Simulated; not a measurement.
# GeS (puckered monolayer (GeS type)): the gap up the ladder of methods

Which level of theory is worth its cost for the gap of GeS (puckered monolayer (GeS type))?

Program: an electronic-structure code. Level of theory: density functionals, hybrids and G0W0, plane waves, PAW. Results are calculated unless marked as measured.

## 1. The structure

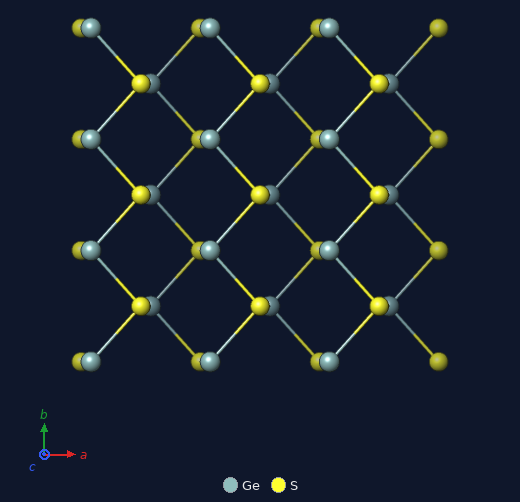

Start, viewed from above; germanium teal, sulfur yellow. 3×3×1 cells are drawn. Some periodic images of atoms are drawn too.

The cell holds 4 atoms: 2 Ge and 2 S. Cell: a = 3.970 Å, b = 3.705 Å, c = 28.000 Å, α = 90.0°, β = 90.0°, γ = 90.0°. Vacuum lies along c.

The structure was relaxed with LDA. The runs that relaxed it are not among those shown. The default PAW set here is soft_2. Its files were made with PBE. The Coulomb interaction is cut off across the vacuum.

## 2. LDA on the 6×6×1 mesh

Levels along a band path, at the cheap level, show where the edges lie and whether the meshes to come will hold them.

This step: DFT, LDA, plane waves, PAW.

input.yaml

```yaml
crystal:
  lattice:
    - [3.9697421728, 0.0, 0.0]
    - [0.0, 3.7053960299, 0.0]
    - [0.0, 0.0, 28.0]
  atoms:
    - { symbol: Ge, position: [0.0914255249, 0.0, 0.5428873897] }
    - { symbol: S, position: [0.5085744751, 0.5, 0.5407494263] }
    - { symbol: Ge, position: [0.5914255249, 0.5, 0.4571126103] }
    - { symbol: S, position: [0.0085744751, 0.0, 0.4592505737] }
  periodic: [true, true, false]
kpoints:
  mp_grid: { grid: [6, 6, 1] }
  band_path:
    path: [[0, 0, 0], [0.5, 0, 0], [0.5, 0.5, 0], [0, 0.5, 0], [0, 0, 0]]
    npoints: 10
hamiltonian:
  xc: lda
scf:
  occupations: { method: fermi_dirac, width: 0.02 }
  n_extra_bands: 5
output:
  eigenvalues: true
  forces: true
  stress: true
  write_density: true
  write_potential: true
  elf: true
  volumetric_format: npy
```

Launch:

```console
> dft run input.yaml --threads 3 --pin off --max-ram 92160MiB --backend cuda --events-out ev --progress --plain --runs-dir out --devices 1 --max-vram 13GiB  # rebuilt from the run's record
```

Numbers of over 12 decimals in the logs are rounded to 6 here.

What it wrote:

```text
scf.n_extra_bands = 5 over 20 filled bands (N_el = 40.0): the run solves 25 bands
GPUs: using 1 of 1 available (devices: 1).
Engine: dft, x86_64-unknown-linux-gnu
Pseudopotentials: kind: paw
Pseudopotential: Ge, paw, valence charge 14, recommended cutoff 420 eV (normal), Ge.paw
Pseudopotential: S, paw, valence charge 6, recommended cutoff 420 eV (normal), S.paw
Functional definition: SPW92
  exchange = slater_x
  correlation = pw_c
device memory: the entry about to start is reckoned to put 2.6 GiB on a device that reports 25.7 GiB free (of which the cap on the GPU budget leaves the run 13.0 GiB)
GPU FFT provider: cuFFT
GPU libraries: cuBLAS 13.8.2, cuFFT 12.4.0, cuSOLVER 12.3.4
Crystal: 4 atoms, lattice volume = 411.865 Å³
Basis set: ecut = 420 eV, 8021 PW (Γ)
Bands: 25, of which v1, the nominal top of the filled ones, is band 20 counted from 1 (19 counted from 0)
Symmetry: 4 space group operations
Space group: Pmn21 (ITA 31), of the structure as read, at distance tolerance 7.4e-5 Å
k-points: 16 of 36 (time reversal used)
Non-local potential: Ge, projectors of the file, l = 0: 2, l = 1: 2, l = 2: 3, l = 3: 1
Non-local potential: S, projectors of the file, l = 0: 2, l = 1: 2, l = 2: 2
PAW form: soft (Blöchl's): semilocal exchange-correlation on the pseudo side does not see the compensation charge
PAW frozen core: Ge, regenerated for the run's functional, and the local potential with it (the file was generated under x = pbe(κ = 0.804, μ = 0.219515), c = pbe(β = 0.066725))
PAW frozen core: S, regenerated for the run's functional, and the local potential with it (the file was generated under x = pbe(κ = 0.804, μ = 0.219515), c = pbe(β = 0.066725))
PAW one-centre angular grid: Ge, 590 points (default); XC on 64 Gauss nodes
PAW one-centre angular grid: S, 110 points (default); XC on 64 Gauss nodes
Initial density: superposition of atomic densities (neutral atoms: chi_scale 0, normalization atom), corrected by the library's trained network
Initial wavefunctions: pseudopotential atomic-orbital guess
GPU buffer pool allocated for 129600 grid points (all kernels)
GPU transforms: local potential and band sums: pruned to the plane-wave sphere, on 27×25×192
Functional: x = slater, c = lda
SCF iter   1: F=—  HF=-10171.246937 eV  |F-HF|=—  |Δ(HF+E_count)|=         —  Δρ=2.77e-3  dr2=6.33e-2  ethr=1.77e-3  ⟨swp⟩=11.4  Hψ=2691  notcnv=0
preconditioner: auto → Resta (q_TF=auto, 1.850 Å⁻¹)  ε∞=1.8  [insulator: Δε(μ)=1.502 eV  Ē_g=9.196 eV  σ=0.020 eV  W_gap=1.00  n_scr=48 (ndim 8)  ℏωp=8.2 eV  f_vac=0.764  D(μ)=0.00/eV (n_scr^D=0)  ε∞_Penn≈1.8  vacuum switching on, ρ_ref=6.1e-3 e/Å³]
SCF iter   2: F=—  HF=-10171.228042 eV  |F-HF|=—  |Δ(HF+E_count)|=   1.89e-2  Δρ=1.19e-3  dr2=4.81e-3  ethr=1.58e-4  ⟨swp⟩=4.0  Hψ=936  notcnv=0  defer=16
SCF iter   3: F=—  HF=-10171.227123 eV  |F-HF|=—  |Δ(HF+E_count)|=   9.19e-4  Δρ=3.92e-4  dr2=7.69e-4  ethr=1.20e-5  ⟨swp⟩=2.3  Hψ=771  notcnv=0  defer=16
SCF iter   4: F=—  HF=-10171.227142 eV  |F-HF|=—  |Δ(HF+E_count)|=   1.88e-5  Δρ=1.16e-4  dr2=7.72e-5  ethr=1.92e-6  ⟨swp⟩=3.6  Hψ=926  notcnv=0  defer=16
SCF iter   5: F=—  HF=-10171.227260 eV  |F-HF|=—  |Δ(HF+E_count)|=   1.18e-4  Δρ=3.63e-5  dr2=7.51e-6  ethr=1.93e-7  ⟨swp⟩=2.8  Hψ=775  notcnv=0  defer=16
SCF iter   6: F=—  HF=-10171.227275 eV  |F-HF|=—  |Δ(HF+E_count)|=   1.53e-5  Δρ=1.14e-5  dr2=9.30e-7  ethr=1.88e-8  ⟨swp⟩=3.5  Hψ=791  notcnv=0  defer=16
SCF iter   7: F=-10171.227277 eV  HF=-10171.227277 eV  |F-HF|=5.10e-8  |Δ(HF+E_count)|=   2.00e-6  Δρ=2.79e-6  dr2=3.87e-8  ethr=2.50e-10  ⟨swp⟩=20.0  Hψ=4504  notcnv=0
SCF 1 converged in 7 iterations: F = -10171.227277 eV  dr2 = 3.87e-8
[...]
device memory: the entry about to start is reckoned to put 2.9 GiB on a device that reports 25.5 GiB free (of which the cap on the GPU budget leaves the run 13.0 GiB)
NSCF: frozen V_eff on 41 k-points
WARN: The output density's exchange-correlation potential varies sharply where the density is thin. Do not read a vacuum level from v_tot or v_xc, or from such a field of the output density. On a cell that repeats whose density bears no net charge and no dipole along the vacuum's axis use v_es (v_loc + v_h of the components); under efield.dipole_correction with no amplitude use v_es + v_field, which holds any externa [...]
SCF converged after 7 iterations
Free energy (F): -10171.227277 eV
Harris-Foulkes:  -10171.227277 eV  (|F-HF|=5.10e-8)
Internal energy: -10171.227277 eV  (E = F + TS)
E sigma→0 (E₀):  -10171.227277 eV
Fermi energy:    -4.055783 eV
--- Per-component energies (eV) ---
  E_band       = -799.412174
  E_kinetic    = 435.047245
  E_local      = -59555.417577  (includes V_loc(G=0)·N_el)
  E_nonlocal   = 893.673871
  E_hartree    = 29178.997403
  E_xc         = -342.583137
  E_vxc        = -304.908204  (∫ρ·V_xc dr)
  E_paw        = -5009.876929  (= ΣΔE_a)
  E_vpaw       = -625.803177  (= ΣTr[D̂ρ^β])
  E_aug_tail   = 0.000589  (compensation charges beyond the density's cutoff)
  E_ewald      = 24224.808209
  E_core_change = 4.123048  (= ΣΔE_core)
  E_smearing   = -0.000000  (= −TS)
  E_closure    = -0.000000  (closes the sum)
  Σ components = -10171.227277   (vs F -10171.227277, Δ=0.00e0)
--- Forces (eV/Å), atoms counted from 1 ---
  atom   1  Ge    -0.00125385     0.00000000     0.00229907
  atom   2  S      0.00125797    -0.00000000    -0.00188151
  atom   3  Ge    -0.00125385     0.00000000    -0.00229907
  atom   4  S      0.00125797    -0.00000000     0.00188151
  max |Σ_I F_I| component: 8.24e-6 eV/Å
--- 2D stress c σ (N/m, compression-positive) ---
        0.014139      -0.000000       0.000000
       -0.000000       0.021853       0.000000
        0.000000       0.000000       0.000000
  P = ½ c Tr σ = 0.0180 N/m
--- Band table (eV; the first three rows and the last of 16) ---
  k-point 0: bands = [... 16 lower, -8.5757, -6.9975, -6.9649, -5.2862, -3.3058, -2.0606, -0.9303 (-0.9303°), -0.5488, ... 1 higher]
  k-point 1: bands = [... 16 lower, -8.3282, -7.0641, -6.2149, -5.4138, -3.1827, -1.7077, -1.2395 (-1.2395°), -1.0604, ... 1 higher]
  k-point 2: bands = [... 16 lower, -7.7583, -6.9350, -5.8447, -5.3426, -3.2582, -2.6115, -2.5019, -1.6874, ... 1 higher]
  k-point 15: bands = [... 16 lower, -9.0570, -9.0570, -6.7780, -6.7780, -1.2561, -1.2561, 0.5800, 0.5800, ... 1 higher]
  ° read free of the cell's end (the report's vacuum.weakly_bound_levels)
```

The job ended after 16 s (1 × NVIDIA H100 80GB HBM3 (shared by 6 runs) with 3 threads of AMD EPYC 7R13 (Zen 3), shared host; peak memory 1 GiB; 10 s of CPU time).

This step gave:

```yaml
filled_bands: 20
gap: 1.173 eV
valence_top_at: k = (0.400, 0.000, 0.000)
conduction_bottom_at: k = (0.000, 0.400, 0.000)
least_direct_gap: 1.364 eV
cell_height: 28.00 Å
thickness_between_outer_atoms: 2.402 Å
ionisation_potential_top_face: 4.680 eV
electron_affinity_top_face: 3.507 eV
```

The gap is indirect, with the least direct gap 0.19 eV higher.

## 3. LDA+SOC on the 6×6×1 mesh

Spin-orbit coupling can split or shift the edges; a non-collinear run measures by how much.

This step: DFT, LDA with spin-orbit coupling, plane waves, PAW.

input.yaml: that of step 2 with these lines changed.

```diff
@@ -20,3 +20,6 @@
   occupations: { method: fermi_dirac, width: 0.02 }
-  n_extra_bands: 5
+  n_extra_bands: 10
+magnetization:
+  noncollinear: true
+  spin_orbit: true
 output:
```

What it wrote:

```text
[...]
GPUs: using 1 of 1 available (devices: 1).
[...]
non-collinear run that drives no moment, with spin-orbit: no starting moment large enough to seed its density (crystal.atoms[].spin), no starting occupations that ask for one, no magnetisation constraint and no magnetic field, so the semilocal B_xc is pinned to zero
[...]
GPU FFT provider: cuFFT
GPU libraries: cuBLAS 13.8.2, cuFFT 12.4.0, cuSOLVER 12.3.4
Crystal: 4 atoms, lattice volume = 411.865 Å³
Basis set: ecut = 420 eV, 8021 PW (Γ)
Bands: 50, of which v1, the nominal top of the filled ones, is band 40 counted from 1 (39 counted from 0)
Symmetry: 4 space group operations + 4 with time reversal
[...]
k-points: 16 of 36 (time reversal used)
Projection manifold: j_resolved (fully-relativistic pseudo-atomic orbitals)
[...]
atom   2  S     -0.00038479     0.00000000    -0.00292322
  atom   3  Ge     0.00038267     0.00000000    -0.00081676
  atom   4  S     -0.00038479     0.00000000     0.00292322
  max |Σ_I F_I| component: 4.25e-6 eV/Å
--- 2D stress c σ (N/m, compression-positive) ---
        0.011408      -0.000000       0.000000
       -0.000000       0.015871       0.000000
        0.000000       0.000000       0.000000
  P = ½ c Tr σ = 0.0136 N/m
--- Band table (eV; the first three rows and the last of 16) ---
  k-point 0: bands = [... 36 lower, -6.9401, -6.9401, -5.2860, -5.2860, -3.3095, -3.3095, -2.0621, -2.0621, ... 6 higher]
  k-point 1: bands = [... 36 lower, -6.2495, -6.1850, -5.4160, -5.4099, -3.1881, -3.1872, -1.7694, -1.6485 (-1.6485°), ... 6 higher]
  k-point 2: bands = [... 36 lower, -5.8534, -5.8403, -5.3560, -5.3286, -3.2916, -3.2411, -2.6425, -2.6154, ... 6 higher]
  k-point 15: bands = [... 36 lower, -6.7937, -6.7937, -6.7637, -6.7637, -1.2673, -1.2673, -1.2521, -1.2521, ... 6 higher]
  ° read free of the cell's end (the report's vacuum.weakly_bound_levels)
[key lines of the parts left out:]
SCF converged after 8 iterations
Magnetization: |M| = 0.0000 μB,  M = (+0.0000, +0.0000, +0.0000) μB
Free energy (F): -10171.415296 eV
Fermi energy:    -4.059414 eV
```

Elapsed: 13 s, on 1 × NVIDIA H100 80GB HBM3 (shared by 6 runs) with 3 threads; peak memory 1.7 GiB.

Numbers from this step:

```yaml
filled_bands: 40
gap: 1.137 eV
valence_top_at: k = (0.400, 0.000, 0.000)
conduction_bottom_at: k = (0.000, 0.400, 0.000)
least_direct_gap: 1.356 eV
cell_height: 28.00 Å
thickness_between_outer_atoms: 2.402 Å
ionisation_potential_top_face: 4.680 eV
electron_affinity_top_face: 3.544 eV
```

The gap stands −0.04 eV against LDA.

## 4. HSE06 on the 6×6×1 mesh

HSE06 mixes in a quarter of exact exchange at short range. Exchange couples all pairs of k points, which makes a full band path dear, so levels are read on the mesh and at chosen points.

This step: DFT, HSE06, plane waves, PAW.

input.yaml

```yaml
crystal:
  lattice:
    - [3.9697421728, 0.0, 0.0]
    - [0.0, 3.7053960299, 0.0]
    - [0.0, 0.0, 28.0]
  atoms:
    - { symbol: Ge, position: [0.0914255249, 0.0, 0.5428873897] }
    - { symbol: S, position: [0.5085744751, 0.5, 0.5407494263] }
    - { symbol: Ge, position: [0.5914255249, 0.5, 0.4571126103] }
    - { symbol: S, position: [0.0085744751, 0.0, 0.4592505737] }
  periodic: [true, true, false]
kpoints:
  mp_grid: { grid: [6, 6, 1] }
  band_path:
    path:
      - [0.0, 0.0, 0.0]
      - [0.5, 0.0, 0.0]
      - [0.5, 0.5, 0.0]
      - [0.0, 0.5, 0.0]
      - [0.4, 0.0, 0.0]
      - [0.0, 0.4, 0.0]
    npoints: 1
hamiltonian:
  xc: hse06
scf:
  occupations: { method: fixed }
  n_extra_bands: 5
  convergence: { dr2_threshold: 1.0e-10 }
output:
  eigenvalues: true
```

What it wrote:

```text
[...]
GPUs: using 1 of 1 available (devices: 1).
[...]
davidson cushion auto → on  (no smearing: the cushion is to keep the highest requested band from converging to the state above it; pin scf.eigensolver.cushion to override)
[...]
GPU FFT provider: cuFFT
GPU libraries: cuBLAS 13.8.2, cuFFT 12.4.0, cuSOLVER 12.3.4
Crystal: 4 atoms, lattice volume = 411.865 Å³
Basis set: ecut = 420 eV, 8021 PW (Γ)
[...]
k-point 0: bands = [... 16 lower, -9.1992, -7.4439, -7.4392, -5.5479, -2.7676, -1.4877, -0.4023, -0.1145, ... 1 higher]
  k-point 1: bands = [... 16 lower, -8.8762, -7.5687, -6.4700, -5.6886, -2.6087, -1.0110, -0.5698, -0.3473, ... 1 higher]
  k-point 2: bands = [... 16 lower, -8.2773, -7.4526, -6.0732, -5.4825, -2.6876, -1.9829, -1.8764, -0.9973, ... 1 higher]
  k-point 15: bands = [... 16 lower, -9.6854, -9.6854, -7.2053, -7.2053, -0.5516, -0.5516, 1.2656, 1.2656, ... 1 higher]
  the weakly bound empty levels are not read free of the cell's end (exact_exchange)
[key lines of the parts left out:]
Free energy (F): -10397.426081 eV
Fermi energy:    -4.884607 eV
```

Elapsed: 42 s, on 1 × NVIDIA H100 80GB HBM3 (shared by 6 runs) with 3 threads; peak memory 1.7 GiB; 55 s of CPU time.

Numbers from this step:

- gap: 1.771 eV
- valence top at: k = (0.400, 0.000, 0.000)
- conduction bottom at: k = (0.000, 0.400, 0.000)
- least direct gap: 1.962 eV
- ionisation potential (top face): 4.723 eV
- electron affinity (top face): 2.952 eV

The gap stands +0.60 eV against LDA.

## 5. PBE0 on the 6×6×1 mesh

PBE0 differs from HSE06 by long-range exchange, so the pair shows what that tail is worth.

This step: DFT, PBE0, plane waves, PAW.

input.yaml: that of step 4 with these lines changed.

```diff
@@ -23,3 +23,3 @@
 hamiltonian:
-  xc: hse06
+  xc: pbe0
 scf:
@@ -27,3 +27,2 @@
   n_extra_bands: 5
-  convergence: { dr2_threshold: 1.0e-10 }
 output:
```

What it wrote:

```text
[...]
GPUs: using 1 of 1 available (devices: 1).
[...]
GPU FFT provider: cuFFT
GPU libraries: cuBLAS 13.8.2, cuFFT 12.4.0, cuSOLVER 12.3.4
Crystal: 4 atoms, lattice volume = 411.865 Å³
Basis set: ecut = 420 eV, 8021 PW (Γ)
Bands: 25, of which v1, the nominal top of the filled ones, is band 20 counted from 1 (19 counted from 0)
Symmetry: 4 space group operations
[...]
k-points: 16 of 36 (time reversal used)
[...]
k-point 0: bands = [... 16 lower, -9.5897, -7.8287, -7.8122, -5.9125, -2.4197, -1.1324, -0.1800, 0.2265, ... 1 higher]
  k-point 1: bands = [... 16 lower, -9.2701, -7.9419, -6.8294, -6.0548, -2.2583, -0.6517, -0.1997, -0.0138, ... 1 higher]
  k-point 2: bands = [... 16 lower, -8.6596, -7.8130, -6.4387, -5.8091, -2.3615, -1.6266, -1.5400, -0.6360, ... 1 higher]
  k-point 15: bands = [... 16 lower, -10.0890, -10.0890, -7.5859, -7.5859, -0.1840, -0.1840, 1.6323, 1.6323, ... 1 higher]
  the weakly bound empty levels are not read free of the cell's end (exact_exchange)
[key lines of the parts left out:]
Free energy (F): -10397.793359 eV
Fermi energy:    -5.193594 eV
```

The job ended after 35 s (1 × NVIDIA H100 80GB HBM3 (shared by 6 runs) with 3 threads; peak memory 1.7 GiB; 45 s of CPU time).

This step gave:

```
gap                             : 2.365 eV
valence top at                  : k = (0.400, 0.000, 0.000)
conduction bottom at            : k = (0.000, 0.400, 0.000)
least direct gap                : 2.537 eV
ionisation potential (top face) : 5.008 eV
electron affinity (top face)    : 2.643 eV
```

The gap stands +1.19 eV against LDA.

[end of part 1 of 2]

[Paths, hosts, dates, memory and timing lines, banners, echoed tables and standing remarks are left out of the program output.]

[Logs are printed without paths, hosts, clocks, repeated set-up lines and the standing remarks that a program may print on its own settings, such as how far it seeks lower states.]

[Runs of the session that timed out or met a known fault of the program may be left out.]

[Cells called generated may have been cut or substituted from an entry of the Crystallography Open Database or the Materials Project.]

[Hosts, paths, dates, database ids (printed as entryN), source tags and the programs' standing remarks are cut or masked in the printed files.]
